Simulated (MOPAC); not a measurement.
# C2H3F3Se (SMILES C[Se]C(F)(F)F): PM6-D3H4

Aim: the vertical ionisation energy of C2H3F3Se at PM6-D3H4, from 2 runs. 

The results are computed with MOPAC 23.2.5.

8 further runs of the same task are left out: 8 set aside as unsound or not needed.

### Step 1. The system as given

C2H3F3Se has 9 atoms, charge 0, and is taken as a singlet. SMILES: `C[Se]C(F)(F)F`. The shape was relaxed beforehand at PM6-D3H4.

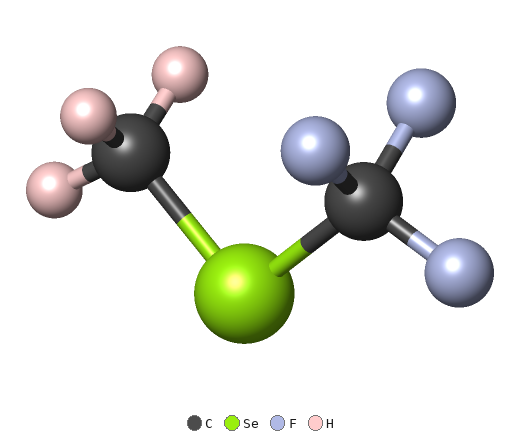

The structure, seen from a chosen angle (carbon dark grey, selenium green, fluorine light blue, hydrogen pink).

### Step 2. Vibrational wavenumbers at PM6-D3H4

calc.mop reads:

```
PM6-D3H4 FORCE THERMO(298,398,100) AUX(PRECISION=9) THREADS=1
C2H3F3Se frequencies

C     -0.283962 +1    -1.223424 +1     0.870212 +1
Se     1.303022 +1    -0.413657 +1     0.078828 +1
C      0.388733 +1     1.075503 +1    -0.799153 +1
F     -0.537117 +1     0.732934 +1    -1.710415 +1
F      1.217201 +1     1.884886 +1    -1.474119 +1
F     -0.279701 +1     1.908767 +1     0.015590 +1
H      0.068374 +1    -2.122453 +1     1.428350 +1
H     -1.011166 +1    -1.542969 +1     0.089960 +1
H     -0.785071 +1    -0.528435 +1     1.581274 +1
```

Command:

```bash
$ mopac calc.mop
```

calc.out:

```text
MOPAC v23.2.5
PM6-D3H4 CALCULATION RESULTS
[...]
           Empirical Formula: C2 H3 Se F3  =     9 atoms
      MOLECULAR POINT GROUP   :   Cs
[...]
 DIPOLE           X         Y         Z       TOTAL
 POINT-CHG.    -1.531    -3.145     0.000     3.498
 HYBRID        -0.195     0.726    -0.000     0.751
 SUM           -1.726    -2.420     0.000     2.972
          GRADIENT NORM =   0.01020
[...]
          ZERO POINT ENERGY      30.245 KCAL/MOL
[...]
 FREQUENCY            39.58         C 1 -- Se2         +26.2% (999.0%)      0.0%
[...]
 FREQUENCY           128.10         C 1 -- H 7         +34.8% (463.2%)      0.0%
[...]
 FREQUENCY          1334.95         C 1 -- H 8         +44.4% ( 59.3%)      2.7%
[...]
 FREQUENCY          2640.49         C 1 -- H 7         +65.6% ( 84.2%)     99.3%
[...]
 FREQUENCY          2642.89         C 1 -- H 8         +49.2% ( 72.9%)     97.8%
[...]
 FREQUENCY          2829.07         C 1 -- H 8         +33.5% ( 54.2%)     98.1%
[...]
   TEMP. (K)   PARTITION FUNCTION   H.O.F.    ENTHALPY  HEAT CAPACITY ENTROPY
                                   KCAL/MOL   CAL/MOLE    CAL/K/MOL  CAL/K/MOL
 298.00  VIB.     0.7374D+02                  2724.2755    17.0846    17.6880
         ROT.     0.2829D+06                   888.2803     2.9808    27.9256
         INT.     0.2086D+08                  3612.5558    20.0654    45.6135
         TRA.     0.2012D+28                  1480.4672     4.9680    41.1722
         TOT.                     -155.795    5093.0230    25.0334    86.7857
 298.00  VIB.     0.7374D+02                  2724.2755    17.0846    17.6880
         ROT.     0.2829D+06                   888.2803     2.9808    27.9256
[...]
           FORCE CONSTANT IN CARTESIAN COORDINATES (Millidynes/A)
    ATOM   CHEMICAL       X               Y               Z
   NUMBER   SYMBOL  FORCE CONSTANT  FORCE CONSTANT  FORCE CONSTANT
      1       C        4.769276        5.876932        5.654935
      2      Se        3.885687        3.941855        0.460673
      3       C        8.138191        7.104426        7.759390
      4       F        2.102824        2.062429        5.392112
      5       F        7.502238        1.159820        0.969768
      6       F        2.102873        2.062501        5.391989
      7       H        0.864445        3.815348        0.589673
      8       H        1.077219        1.327204        2.944686
      9       H        1.077242        1.327244        2.944624
[...]
 * JOB ENDED NORMALLY *
[...]
```

Run time: 0.18 s. Hardware: 1 thread of Arm Neoverse N1, shared host.

### Step 3. The doublet cation: the energy at PM6-D3H4

run.mop reads:

```
PM6-D3H4 CHARGE=1 UHF 1SCF DISP AUX(PRECISION=6) T=10M THREADS=1
job C2H3F3Se

C     -0.283962 +1    -1.223424 +1     0.870212 +1
Se     1.303022 +1    -0.413657 +1     0.078828 +1
C      0.388733 +1     1.075503 +1    -0.799153 +1
F     -0.537117 +1     0.732934 +1    -1.710415 +1
F      1.217201 +1     1.884886 +1    -1.474119 +1
F     -0.279701 +1     1.908767 +1     0.015590 +1
H      0.068374 +1    -2.122453 +1     1.428350 +1
H     -1.011166 +1    -1.542969 +1     0.089960 +1
H     -0.785071 +1    -0.528435 +1     1.581274 +1
```

Command:

```bash
$ mopac run.mop
```

run.out:

```text
MOPAC v23.2.5
PM6-D3H4 CALCULATION RESULTS
[...]
           Empirical Formula: C2 H3 Se F3  =     9 atoms
      MOLECULAR POINT GROUP   :   Cs
[...]
     SCF FIELD WAS ACHIEVED
[...]
                              SUM =         53.31747 KCAL/MOL = FINAL HEAT OF FORMATION
          TOTAL ENERGY            =      -1832.17289 EV
          ELECTRONIC ENERGY       =      -5139.12462 EV
          CORE-CORE REPULSION     =       3306.95173 EV
          COSMO AREA              =        126.61 SQUARE ANGSTROMS
          COSMO VOLUME            =        117.59 CUBIC ANGSTROMS
          IONIZATION POTENTIAL    =         16.420290 EV
          ALPHA SOMO LUMO (EV)    =        -16.420 -6.722
          BETA  SOMO LUMO (EV)    =        -17.260 -8.817
          NO. OF ALPHA ELECTRONS  =         19
          NO. OF BETA  ELECTRONS  =         18
          MOLECULAR WEIGHT        =        163.0009         POINT GROUP:  Cs
[...]
                             CARTESIAN COORDINATES
   1    C       -0.283962000    -1.223424000     0.870212000
   2   Se        1.303022000    -0.413657000     0.078828000
   3    C        0.388733000     1.075503000    -0.799153000
   4    F       -0.537117000     0.732934000    -1.710415000
   5    F        1.217201000     1.884886000    -1.474119000
   6    F       -0.279701000     1.908767000     0.015590000
   7    H        0.068374000    -2.122453000     1.428350000
   8    H       -1.011166000    -1.542969000     0.089960000
   9    H       -0.785071000    -0.528435000     1.581274000
           Empirical Formula: C2 H3 Se F3  =     9 atoms
      MOLECULAR POINT GROUP   :   Cs
[...]
              NET ATOMIC CHARGES AND DIPOLE CONTRIBUTIONS
  ATOM NO.   TYPE          CHARGE      No. of ELECS.   s-Pop       p-Pop
    1          C          -0.566814        4.5668     1.11691     3.44990
    2         Se           0.892559        5.1074     1.98096     3.12648
    3          C           0.267476        3.7325     1.21250     2.52003
    4          F          -0.102870        7.1029     1.97291     5.12996
    5          F          -0.090066        7.0901     1.97276     5.11731
    6          F          -0.102907        7.1029     1.97291     5.13000
    7          H           0.229904        0.7701     0.77010
    8          H           0.236345        0.7637     0.76366
    9          H           0.236373        0.7636     0.76363
 DIPOLE           X         Y         Z       TOTAL
 POINT-CHG.     1.530    -5.272     3.365     6.439
 HYBRID        -0.498     0.320    -0.143     0.609
 SUM            1.032    -4.952     3.222     5.998
[...]
                    (S**2)  =    0.765915
[...]
 * JOB ENDED NORMALLY *
[...]
```

It took 0.06 s on 1 thread of Arm Neoverse N1, shared host.

### Step 4. Outcome

Level: PM6-D3H4.

| quantity | value |
| --- | --- |
| run 2, PM6-D3H4: heat of formation | -155.8 kcal/mol |
| run 2, PM6-D3H4: lowest harmonic wavenumber | 40 cm⁻¹ |
| run 2, PM6-D3H4: highest harmonic wavenumber | 2829 cm⁻¹ |
| run 2, PM6-D3H4: zero-point energy | 126.5 kJ/mol |
| doublet cation: total energy | -67.33111 Eh |
| doublet cation: HOMO energy (over α and β) | -16.42 eV |
| doublet cation: LUMO energy (over α and β) | -8.82 eV |
| doublet cation: dispersion energy | -2.24 kJ/mol |
| doublet cation: heat of formation | 53.3 kcal/mol |
| doublet cation: ⟨S²⟩ | 0.766 |
| vertical ionisation energy (to the doublet cation) | 9.068 eV |

The vertical ionisation energy comes to 9.07 eV (875 kJ/mol). All 21 modes (run 2, PM6-D3H4) are real, so the shape is a minimum at this level.
